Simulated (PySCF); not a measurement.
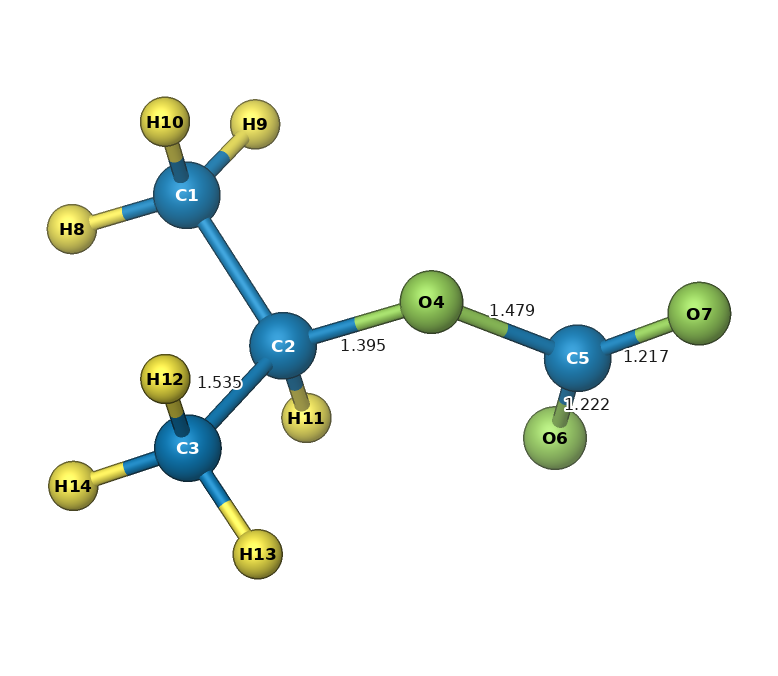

The numbers beside the sticks are distances in Å. Sticks don't show bond order. State: charge −1, singlet. The geometry was computed by an optimisation with GFN2-xTB. No frequency run is at hand to confirm it as a minimum.

Q: Assign a bond order to each marked bond.

A: C2–C3 single; C2–O4 single; O4–C5 single; C5–O6 delocalised (between two orders); C5–O7 delocalised (between two orders). This is one Lewis structure.

Q: Give the structure as SMILES.

A: CC(C)OC(=O)[O-]

The TDDFT B3LYP/def2-SVPD run behind this (14 atoms in its input) needed 34 s (wall time) on one thread of Arm Neoverse V2, with a peak memory of 0.77 GiB. The host was shared, so the time is rough.
